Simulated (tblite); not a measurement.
Saddle-point search, with input and output: C₃H₁₃BN₂Si

C₃H₁₃BN₂Si, SMILES CCBN(C)[SiH2]N, computed with GFN2-xTB saddle search (eigenvector following) and harmonic vibrations, gas phase (tblite 0.8.0).

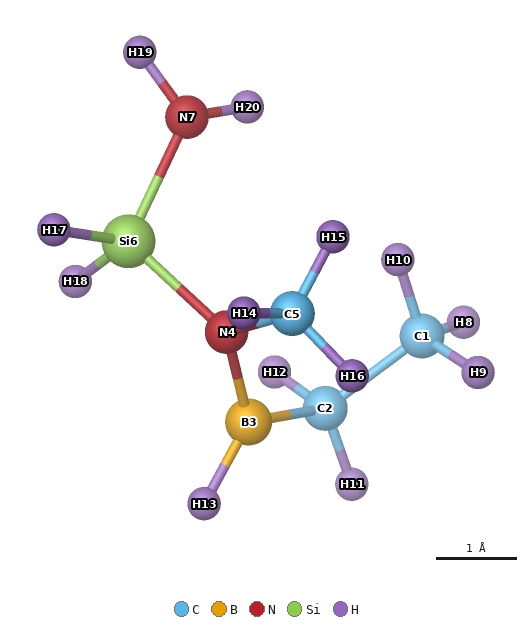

Fig. 1: The starting structure (ball-and-stick view, seen at a tilt; atoms are numbered from 1 in the order of the input).

Input
```
{"job": {"xc": "GFN2-xTB", "basis": "xTB", "kind": "saddle"}, "charge": 0, "multiplicity": 1}
C      2.172982     0.312803     0.560510
C      1.835268    -0.205265    -0.840402
B      0.501263    -1.053603    -0.971845
N     -0.670210    -0.679961    -0.211988
C     -0.895363    -1.267379     1.096854
Si    -1.776355     0.508641    -0.766008
N     -1.845440     1.769585     0.415449
H      3.018198     0.999381     0.530277
H      2.434163    -0.515109     1.216952
H      1.320444     0.831381     0.991867
H      2.708312    -0.717023    -1.250378
H      1.663214     0.663753    -1.487573
H      0.438280    -1.935658    -1.755093
H     -1.857131    -1.787296     1.127506
H     -0.905373    -0.497011     1.872338
H     -0.109709    -1.984204     1.331545
H     -3.148270    -0.013649    -0.799573
H     -1.306910     0.896315    -2.103541
H     -2.589179     2.445163     0.357867
H     -0.988184     2.229137     0.685234
```

The first line tells a small driver script what to run in tblite; the rest is the geometry in Å.

Launched with:
```bash
OMP_NUM_THREADS=1 python <driver script> task.json out
```

Output
```
step      E/eV     max force
  0    -595.78392   0.0381
  1    -595.79211   0.0747
  2    -595.78718   0.0311
  3    -595.79179   0.0320
  4    -595.79569   0.0529
  5    -595.79945   0.0930
  6    -595.80397   0.0565
  7    -595.80958   0.1130
  8    -595.80618   0.0255
  9    -595.80910   0.0327
 10    -595.81264   0.0527
 11    -595.81588   0.0340
 12    -595.82002   0.0573
 13    -595.82449   0.0752
 14    -595.82689   0.2281
 15    -595.82645   0.0399
 16    -595.82834   0.0330
 17    -595.83083   0.0684
 18    -595.82965   0.0243
 19    -595.83144   0.0299
 20    -595.83314   0.0326
 21    -595.83529   0.0258
 22    -595.83824   0.0402
 23    -595.84095   0.0462
 24    -595.84375   0.0381
 25    -595.84790   0.0693
 26    -595.85152   0.0516
 27    -595.85570   0.0567
 28    -595.85905   0.0627
 29    -595.86124   0.0728
 30    -595.86061   0.2577
 31    -595.86279   0.0237
 32    -595.86392   0.0229
 33    -595.86517   0.0477
 34    -595.86456   0.0095
 35    -595.86538   0.0142
 36    -595.86616   0.0121
 37    -595.86709   0.0297
 38    -595.86785   0.0412
 39    -595.86844   0.0263
 40    -595.86861   0.1168
 41    -595.86876   0.0102
 42    -595.86915   0.0197
 43    -595.86953   0.0210
 44    -595.86986   0.0248
 45    -595.87017   0.0190
 46    -595.87050   0.0228
 47    -595.87071   0.0310
 48    -595.87083   0.0067
 49    -595.87039   0.1077
 50    -595.87082   0.0329
 51    -595.87086   0.0042
lowest wavenumbers (cm-1): -259.2 41.6 54.3 99.9 148.5 162.4
```

Trajectory as extended XYZ (Å, eV, eV/Å), 12 frames, from step=0 to step=51
```
20
Properties=species:S:1:pos:R:3:forces:R:3 step=0 energy=-595.78392
C     2.1730    0.3128    0.5605   -0.0050   0.0010  -0.0070
C     1.8353   -0.2053   -0.8404    0.0040   0.0000  -0.0090
B     0.5013   -1.0536   -0.9718    0.0000   0.0110   0.0060
N    -0.6702   -0.6800   -0.2120    0.0080   0.0220   0.0070
C    -0.8954   -1.2674    1.0969    0.0020  -0.0030  -0.0070
Si   -1.7764    0.5086   -0.7660   -0.0040   0.0070   0.0020
N    -1.8454    1.7696    0.4154    0.0240   0.0210   0.0180
H     3.0182    0.9994    0.5303   -0.0070   0.0030   0.0040
H     2.4342   -0.5151    1.2170   -0.0090   0.0020  -0.0050
H     1.3204    0.8314    0.9919   -0.0090  -0.0040  -0.0140
H     2.7083   -0.7170   -1.2504   -0.0040  -0.0240   0.0060
H     1.6632    0.6638   -1.4876    0.0300   0.0020  -0.0150
H     0.4383   -1.9357   -1.7551    0.0060  -0.0070   0.0370
H    -1.8571   -1.7873    1.1275    0.0060  -0.0080  -0.0150
H    -0.9054   -0.4970    1.8723   -0.0010  -0.0160   0.0060
H    -0.1097   -1.9842    1.3315    0.0040  -0.0030  -0.0160
H    -3.1483   -0.0136   -0.7996    0.0020  -0.0060   0.0090
H    -1.3069    0.8963   -2.1035   -0.0090   0.0030   0.0010
H    -2.5892    2.4452    0.3579   -0.0040   0.0100  -0.0050
H    -0.9882    2.2291    0.6852   -0.0340  -0.0100  -0.0040
20
Properties=species:S:1:pos:R:3:forces:R:3 step=4 energy=-595.79569
C     2.1690    0.3261    0.5468   -0.0090  -0.0060   0.0050
C     1.8695   -0.2509   -0.8395    0.0150   0.0120  -0.0230
B     0.4982   -1.0352   -0.9794    0.0040   0.0050  -0.0010
N    -0.6520   -0.6280   -0.2037   -0.0010  -0.0030   0.0140
C    -0.8752   -1.2702    1.0805   -0.0120  -0.0050   0.0090
Si   -1.7923    0.5324   -0.7457    0.0000   0.0030   0.0020
N    -1.8848    1.7856    0.4429    0.0050   0.0010   0.0050
H     3.0298    0.9931    0.5188   -0.0070  -0.0050   0.0030
H     2.3852   -0.4767    1.2506   -0.0130   0.0320  -0.0220
H     1.3102    0.8809    0.9192    0.0250  -0.0150  -0.0220
H     2.7280   -0.8364   -1.1803   -0.0370   0.0160   0.0230
H     1.7811    0.5869   -1.5448    0.0180  -0.0430   0.0250
H     0.4025   -1.9143   -1.7623   -0.0010   0.0000   0.0080
H    -1.8015   -1.8557    1.0694    0.0450   0.0180  -0.0080
H    -0.9557   -0.5244    1.8761   -0.0040  -0.0350  -0.0260
H    -0.0492   -1.9418    1.3149   -0.0190   0.0200   0.0000
H    -3.1542   -0.0175   -0.7752    0.0030   0.0010   0.0000
H    -1.3396    0.9371   -2.0840   -0.0010   0.0040   0.0030
H    -2.6332    2.4552    0.3738   -0.0030   0.0010   0.0030
H    -1.0359    2.2538    0.7218   -0.0070  -0.0020   0.0030
20
Properties=species:S:1:pos:R:3:forces:R:3 step=9 energy=-595.80910
C     2.1609    0.3708    0.5052   -0.0060  -0.0070   0.0000
C     1.8946   -0.3099   -0.8395    0.0100   0.0080  -0.0080
B     0.4930   -1.0359   -0.9812    0.0010   0.0010  -0.0010
N    -0.6350   -0.5933   -0.1919    0.0010   0.0000   0.0040
C    -0.8739   -1.2800    1.0659   -0.0040  -0.0020   0.0060
Si   -1.7825    0.5632   -0.7259    0.0000   0.0070   0.0020
N    -1.9128    1.7725    0.5039    0.0030  -0.0030   0.0010
H     3.0530    0.9943    0.4640   -0.0030  -0.0040  -0.0020
H     2.3049   -0.3762    1.2844   -0.0050   0.0230  -0.0180
H     1.3134    0.9924    0.7859    0.0180  -0.0110  -0.0150
H     2.7311   -0.9697   -1.0848   -0.0190   0.0100   0.0120
H     1.8917    0.4621   -1.6202    0.0070  -0.0270   0.0170
H     0.3658   -1.9094   -1.7657   -0.0030   0.0010   0.0010
H    -1.7350   -1.9533    0.9917    0.0210  -0.0010  -0.0040
H    -1.0731   -0.5578    1.8597   -0.0130  -0.0130  -0.0130
H    -0.0022   -1.8726    1.3435   -0.0060   0.0160   0.0060
H    -3.1414    0.0093   -0.8079    0.0050   0.0040  -0.0040
H    -1.3051    1.0160   -2.0403    0.0030   0.0040   0.0070
H    -2.6711    2.4316    0.4431   -0.0010  -0.0010   0.0030
H    -1.0765    2.2460    0.8102   -0.0070  -0.0060   0.0040
20
Properties=species:S:1:pos:R:3:forces:R:3 step=13 energy=-595.82449
C     2.1366    0.4365    0.4517   -0.0140  -0.0180   0.0060
C     1.9068   -0.3634   -0.8327    0.0240   0.0200  -0.0170
B     0.4837   -1.0429   -0.9849    0.0030   0.0010  -0.0020
N    -0.6290   -0.5868   -0.1816   -0.0040  -0.0020   0.0100
C    -0.8846   -1.3057    1.0538   -0.0130  -0.0130   0.0350
Si   -1.7632    0.5886   -0.7035    0.0000   0.0080   0.0020
N    -1.9052    1.7509    0.5693    0.0050   0.0010   0.0020
H     3.0577    1.0156    0.3982   -0.0060  -0.0110   0.0020
H     2.2049   -0.2330    1.3089   -0.0040   0.0400  -0.0460
H     1.3053    1.1186    0.6219    0.0430  -0.0360  -0.0200
H     2.7197   -1.0843   -0.9657   -0.0390   0.0340   0.0140
H     1.9883    0.3227   -1.6873    0.0040  -0.0430   0.0450
H     0.3339   -1.8937   -1.7904   -0.0040   0.0030   0.0040
H    -1.6466   -2.0841    0.9120    0.0630   0.0390   0.0100
H    -1.2376   -0.6144    1.8218    0.0060  -0.0540  -0.0520
H     0.0302   -1.7871    1.4063   -0.0530   0.0370  -0.0010
H    -3.1273    0.0574   -0.8378    0.0060   0.0040  -0.0050
H    -1.2543    1.0831   -1.9909    0.0020   0.0040   0.0080
H    -2.6503    2.4255    0.5151   -0.0020  -0.0030   0.0030
H    -1.0690    2.1964    0.9160   -0.0190  -0.0110   0.0020
20
Properties=species:S:1:pos:R:3:forces:R:3 step=18 energy=-595.82965
C     2.1442    0.4335    0.4459    0.0000  -0.0030  -0.0030
C     1.9074   -0.3693   -0.8341    0.0050   0.0000  -0.0030
B     0.4796   -1.0388   -0.9842    0.0000   0.0000   0.0000
N    -0.6278   -0.5784   -0.1756   -0.0010   0.0020   0.0040
C    -0.8861   -1.3044    1.0544   -0.0030  -0.0020   0.0100
Si   -1.7645    0.5933   -0.7004    0.0010   0.0020   0.0010
N    -1.9100    1.7521    0.5748   -0.0040  -0.0010   0.0040
H     3.0695    1.0051    0.3906    0.0030  -0.0040  -0.0040
H     2.2076   -0.2316    1.3049   -0.0010   0.0080  -0.0070
H     1.3189    1.1215    0.6127    0.0100  -0.0020  -0.0080
H     2.7131   -1.0970   -0.9625   -0.0080   0.0000   0.0040
H     1.9963    0.3109   -1.6905    0.0040  -0.0120   0.0040
H     0.3221   -1.8857   -1.7921   -0.0040   0.0010   0.0010
H    -1.5931   -2.1273    0.8914    0.0240   0.0040   0.0000
H    -1.3074   -0.6315    1.8009   -0.0090  -0.0150  -0.0150
H     0.0404   -1.7281    1.4452   -0.0120   0.0200   0.0060
H    -3.1280    0.0625   -0.8400    0.0020   0.0020  -0.0070
H    -1.2538    1.0905   -1.9856    0.0050   0.0060   0.0040
H    -2.6540    2.4277    0.5197   -0.0040  -0.0020   0.0030
H    -1.0744    2.1953    0.9246   -0.0080  -0.0050   0.0090
20
Properties=species:S:1:pos:R:3:forces:R:3 step=23 energy=-595.84095
C     2.1696    0.4269    0.4234    0.0020   0.0010  -0.0040
C     1.9119   -0.3936   -0.8410    0.0010  -0.0030  -0.0010
B     0.4699   -1.0332   -0.9801    0.0000   0.0010   0.0010
N    -0.6229   -0.5550   -0.1609   -0.0010  -0.0010   0.0030
C    -0.8872   -1.2871    1.0632   -0.0050  -0.0090   0.0250
Si   -1.7608    0.6095   -0.7000   -0.0010   0.0080   0.0020
N    -1.9529    1.7342    0.5992    0.0020  -0.0040   0.0010
H     3.1065    0.9780    0.3548    0.0020  -0.0040  -0.0040
H     2.2227   -0.2233    1.2941    0.0000   0.0040  -0.0020
H     1.3595    1.1349    0.5798    0.0050   0.0020  -0.0070
H     2.6993   -1.1429   -0.9563   -0.0030  -0.0040   0.0030
H     2.0177    0.2677   -1.7099    0.0030  -0.0080  -0.0020
H     0.2886   -1.8718   -1.7917   -0.0030   0.0020   0.0010
H    -1.4830   -2.1892    0.8692    0.0330   0.0290   0.0110
H    -1.4352   -0.6534    1.7600    0.0110  -0.0330  -0.0300
H     0.0512   -1.5970    1.5297   -0.0400   0.0220  -0.0070
H    -3.1169    0.0766   -0.8978    0.0070   0.0040  -0.0070
H    -1.2155    1.1397   -1.9580    0.0030   0.0050   0.0080
H    -2.6931    2.4127    0.5328   -0.0030  -0.0020   0.0030
H    -1.1294    2.1664    0.9897   -0.0150  -0.0090   0.0050
20
Properties=species:S:1:pos:R:3:forces:R:3 step=27 energy=-595.85570
C     2.1945    0.4463    0.3650   -0.0100   0.0010   0.0120
C     1.9224   -0.4468   -0.8466    0.0190   0.0080  -0.0180
B     0.4562   -1.0292   -0.9777    0.0040   0.0020  -0.0030
N    -0.6175   -0.5281   -0.1463    0.0010   0.0010  -0.0020
C    -0.8855   -1.2635    1.0744   -0.0020  -0.0020   0.0080
Si   -1.7428    0.6435   -0.6962   -0.0090   0.0270   0.0100
N    -2.0339    1.6796    0.6579    0.0330  -0.0110  -0.0090
H     3.1642    0.9369    0.2840   -0.0190  -0.0140   0.0070
H     2.1871   -0.1421    1.2819    0.0010   0.0350  -0.0440
H     1.4232    1.2106    0.4468    0.0400  -0.0380  -0.0130
H     2.6700   -1.2457   -0.8878   -0.0290   0.0310   0.0080
H     2.0888    0.1429   -1.7580   -0.0030  -0.0310   0.0370
H     0.2406   -1.8512   -1.7980   -0.0020   0.0020   0.0030
H    -1.3485   -2.2354    0.8614    0.0090   0.0110   0.0040
H    -1.5590   -0.6898    1.7076    0.0070  -0.0090  -0.0090
H     0.0437   -1.4467    1.6201   -0.0110   0.0050  -0.0020
H    -3.0788    0.1177   -1.0222    0.0240   0.0120   0.0010
H    -1.1221    1.2553   -1.8821   -0.0080  -0.0040   0.0250
H    -2.7616    2.3696    0.5756   -0.0030  -0.0020   0.0020
H    -1.2408    2.0761    1.1403   -0.0420  -0.0230  -0.0190
20
Properties=species:S:1:pos:R:3:forces:R:3 step=32 energy=-595.86392
C     2.2415    0.4398    0.3151    0.0000   0.0040   0.0010
C     1.9327   -0.4906   -0.8579    0.0020   0.0000  -0.0030
B     0.4454   -1.0185   -0.9697    0.0010   0.0010   0.0000
N    -0.6047   -0.4878   -0.1256    0.0000  -0.0010   0.0000
C    -0.8747   -1.2234    1.0948   -0.0020  -0.0050   0.0090
Si   -1.7251    0.6796   -0.6949   -0.0060   0.0140   0.0070
N    -2.1499    1.6171    0.6938    0.0150  -0.0070  -0.0060
H     3.2374    0.8719    0.2246   -0.0070  -0.0040   0.0010
H     2.1929   -0.1040    1.2562   -0.0010   0.0090  -0.0080
H     1.5138    1.2471    0.3526    0.0090  -0.0060  -0.0060
H     2.6404   -1.3250   -0.8576   -0.0050   0.0040   0.0040
H     2.1339    0.0471   -1.7923    0.0010  -0.0080   0.0050
H     0.1925   -1.8339   -1.7861    0.0000   0.0010   0.0010
H    -1.2679   -2.2248    0.8786    0.0050   0.0150   0.0050
H    -1.6064   -0.6847    1.6925    0.0120  -0.0090  -0.0060
H     0.0428   -1.3418    1.6783   -0.0140   0.0000  -0.0080
H    -3.0181    0.1525   -1.1620    0.0130   0.0070   0.0020
H    -1.0332    1.3808   -1.7881   -0.0050  -0.0020   0.0120
H    -2.8868    2.2946    0.5922    0.0000  -0.0020   0.0010
H    -1.4068    2.0041    1.2557   -0.0180  -0.0100  -0.0100
20
Properties=species:S:1:pos:R:3:forces:R:3 step=37 energy=-595.86709
C     2.2396    0.4700    0.2783   -0.0070   0.0030   0.0080
C     1.9392   -0.5156   -0.8511    0.0110   0.0000  -0.0070
B     0.4429   -1.0152   -0.9721    0.0020   0.0000  -0.0020
N    -0.5998   -0.4820   -0.1206    0.0000   0.0000   0.0000
C    -0.8727   -1.2282    1.0927    0.0000   0.0000   0.0000
Si   -1.7120    0.6961   -0.6838   -0.0020   0.0050   0.0030
N    -2.1780    1.5880    0.7209    0.0050  -0.0030  -0.0020
H     3.2557    0.8560    0.2042   -0.0100  -0.0030   0.0040
H     2.1299   -0.0134    1.2473    0.0010   0.0160  -0.0250
H     1.5454    1.3070    0.2378    0.0180  -0.0200  -0.0040
H     2.6182   -1.3715   -0.7778   -0.0130   0.0160   0.0020
H     2.1906   -0.0412   -1.8074   -0.0020  -0.0120   0.0190
H     0.1794   -1.8191   -1.7965   -0.0010   0.0010   0.0000
H    -1.2773   -2.2226    0.8678    0.0000   0.0010   0.0000
H    -1.5958   -0.6889    1.6992    0.0000  -0.0010   0.0000
H     0.0458   -1.3632    1.6704    0.0000   0.0000   0.0000
H    -2.9896    0.1812   -1.2031    0.0050   0.0030   0.0010
H    -0.9954    1.4343   -1.7358   -0.0020  -0.0010   0.0050
H    -2.9148    2.2654    0.6185   -0.0010  -0.0010   0.0010
H    -1.4514    1.9629    1.3112   -0.0050  -0.0040  -0.0020
20
Properties=species:S:1:pos:R:3:forces:R:3 step=41 energy=-595.86876
C     2.2472    0.4871    0.2462    0.0000   0.0010   0.0010
C     1.9442   -0.5368   -0.8475    0.0010   0.0010  -0.0020
B     0.4398   -1.0100   -0.9726    0.0010   0.0010  -0.0010
N    -0.5948   -0.4719   -0.1141    0.0000  -0.0010  -0.0010
C    -0.8696   -1.2266    1.0937    0.0000  -0.0010   0.0000
Si   -1.7016    0.7125   -0.6745   -0.0040   0.0080   0.0040
N    -2.2123    1.5612    0.7416    0.0080  -0.0040  -0.0050
H     3.2781    0.8339    0.1863   -0.0040  -0.0020   0.0010
H     2.0917    0.0523    1.2309   -0.0010   0.0050  -0.0030
H     1.5857    1.3446    0.1480    0.0030  -0.0030  -0.0030
H     2.5958   -1.4073   -0.7206   -0.0020   0.0030   0.0030
H     2.2320   -0.1129   -1.8162    0.0000  -0.0040   0.0020
H     0.1641   -1.8053   -1.8013    0.0000   0.0010   0.0000
H    -1.2674   -2.2219    0.8613    0.0000   0.0000   0.0000
H    -1.5988   -0.6949    1.6995    0.0000  -0.0010   0.0000
H     0.0470   -1.3598    1.6750    0.0000  -0.0010   0.0000
H    -2.9616    0.2065   -1.2442    0.0060   0.0030   0.0030
H    -0.9627    1.4857   -1.6858   -0.0040  -0.0030   0.0060
H    -2.9528    2.2340    0.6363    0.0010   0.0000   0.0000
H    -1.5041    1.9296    1.3578   -0.0050  -0.0040  -0.0050
20
Properties=species:S:1:pos:R:3:forces:R:3 step=46 energy=-595.87050
C     2.2254    0.5379    0.2048   -0.0050   0.0050   0.0070
C     1.9497   -0.5556   -0.8272    0.0070  -0.0020  -0.0020
B     0.4410   -1.0062   -0.9827    0.0010  -0.0010  -0.0010
N    -0.5946   -0.4794   -0.1187    0.0000   0.0000   0.0000
C    -0.8741   -1.2557    1.0742    0.0000   0.0000   0.0000
Si   -1.6944    0.7222   -0.6557    0.0000   0.0000   0.0010
N    -2.1951    1.5496    0.7759    0.0000   0.0000   0.0000
H     3.2758    0.8272    0.2003   -0.0100   0.0000   0.0030
H     1.9702    0.1944    1.2050    0.0040   0.0080  -0.0210
H     1.6222    1.4169   -0.0130    0.0130  -0.0170   0.0030
H     2.5594   -1.4353   -0.5926   -0.0070   0.0110  -0.0010
H     2.3109   -0.2200   -1.8053   -0.0030  -0.0040   0.0120
H     0.1661   -1.7873   -1.8251    0.0000   0.0000   0.0000
H    -1.2779   -2.2439    0.8226    0.0000   0.0000   0.0000
H    -1.6000   -0.7314    1.6904    0.0000  -0.0010   0.0000
H     0.0418   -1.4063    1.6528    0.0000   0.0000  -0.0010
H    -2.9590    0.2339   -1.2295    0.0000   0.0000   0.0010
H    -0.9541    1.5069   -1.6564    0.0000   0.0000   0.0000
H    -2.9311    2.2295    0.6849    0.0010   0.0000   0.0010
H    -1.4820    1.9023    1.3954    0.0000   0.0000   0.0000
20
Properties=species:S:1:pos:R:3:forces:R:3 step=51 energy=-595.87086
C     2.2057    0.5638    0.1920   -0.0010   0.0000   0.0010
C     1.9506   -0.5582   -0.8144    0.0010   0.0000   0.0010
B     0.4432   -1.0073   -0.9894    0.0000   0.0000   0.0000
N    -0.5976   -0.4904   -0.1259    0.0000   0.0000   0.0000
C    -0.8789   -1.2759    1.0604    0.0000   0.0000   0.0000
Si   -1.6937    0.7207   -0.6481   -0.0010   0.0010   0.0020
N    -2.1652    1.5547    0.7898    0.0010   0.0000  -0.0010
H     3.2598    0.8374    0.2180   -0.0020   0.0000   0.0000
H     1.9073    0.2571    1.1915    0.0000   0.0010  -0.0040
H     1.6257    1.4438   -0.0764    0.0030  -0.0030   0.0000
H     2.5442   -1.4351   -0.5335   -0.0020   0.0020   0.0000
H     2.3438   -0.2570   -1.7906    0.0000   0.0000   0.0020
H     0.1755   -1.7825   -1.8393    0.0000   0.0000   0.0000
H    -1.2889   -2.2594    0.8004    0.0000   0.0000   0.0000
H    -1.6007   -0.7532    1.6829    0.0000   0.0000   0.0000
H     0.0371   -1.4372    1.6360    0.0000   0.0000   0.0000
H    -2.9709    0.2405   -1.2008    0.0010   0.0010   0.0010
H    -0.9622    1.4966   -1.6619   -0.0010   0.0000   0.0010
H    -2.8956    2.2421    0.7102    0.0010  -0.0010   0.0000
H    -1.4393    1.8993    1.3991   -0.0020  -0.0010  -0.0020
```

Summary

```csv
quantity,value
outcome,converged
total energy,−595.8709 eV
point group,C1
hardware,"1 CPU thread, shared host"
wall time,8.4 s
peak memory,0.2 GiB
```

Hardware: one thread of AMD EPYC 9R45. The machine was shared with other jobs.
